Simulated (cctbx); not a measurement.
# Structure factors of ZnO: free atoms against the crystal

ZnO (space group P6₃mc, No. 186), a = 3.286 Å and c = 5.286 Å. Static structure factors of the conventional cell, from a density by PBE in GPAW (a 550 eV cutoff and 7 × 7 × 4 k-points), are set against those of free spherical atoms at the same places. The geometry is the one relaxed with PBE. The right panel gives the relative changes of the structure factors for X-rays and for electrons, without the weakest reflections.

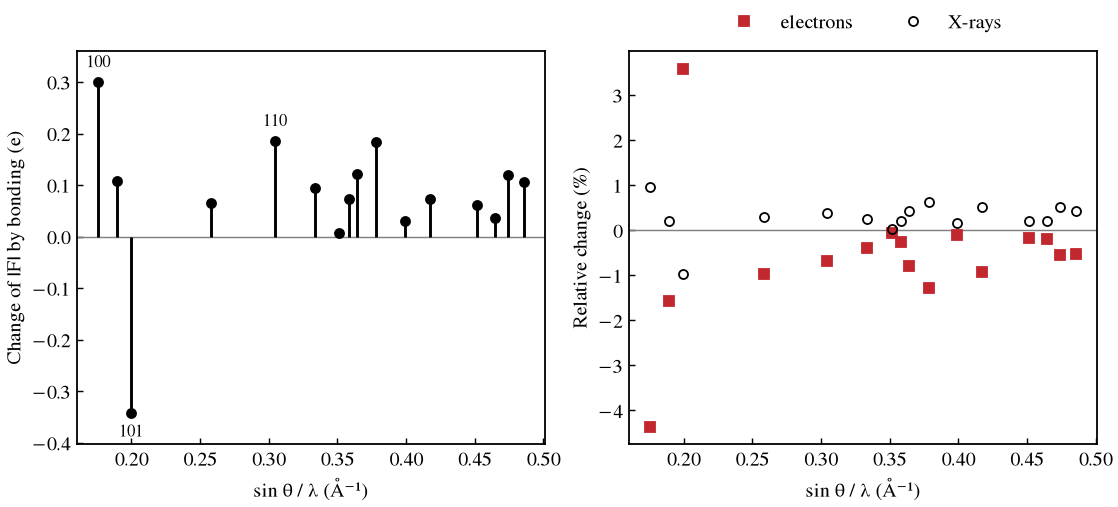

Among the reflections shown the largest change is on 101: |F| goes from 35.51 to 35.17 e, a change of −1.0 %. Electrons feel the nuclei and the electrons together, and at low angles the two nearly cancel, so the same change of density weighs more: for electrons the structure factor of 100 changes by −4.4 %, for X-rays by 1.0 %.

| reflection | d (Å) | free atoms (e) | crystal (e) | change (e) |
| --- | --- | --- | --- | --- |
| 100 | 2.845 | 31.12 | 31.42 | 0.300 |
| 002 | 2.643 | 51.27 | 51.37 | 0.108 |
| 101 | 2.506 | 35.51 | 35.17 | −0.343 |
| 102 | 1.937 | 22.83 | 22.90 | 0.065 |
| 110 | 1.643 | 48.92 | 49.11 | 0.186 |
| 103 | 1.498 | 38.05 | 38.14 | 0.094 |
| 200 | 1.423 | 22.34 | 22.35 | 0.008 |
| 112 | 1.395 | 38.33 | 38.40 | 0.074 |

Unless a measurement is named, the values are calculated.

Wall times in the study that this comes from, which may hold more runs than are used here (ZnO), on shared hosts:

| program | run | level | atoms | k-mesh | cutoff | hardware | wall time |
| --- | --- | --- | --- | --- | --- | --- | --- |
| GPAW | SCF and density | PBE | 4 | 7×7×4 | 550 eV | 4 MPI ranks of Arm Neoverse V2 | 8.6 s |
| cctbx | structure factors | – | – | – | – | 1 thread of Arm Neoverse V2 | 0.24 s |

Each time is that of one step. Some steps read the files of earlier runs, which need not all be listed here.
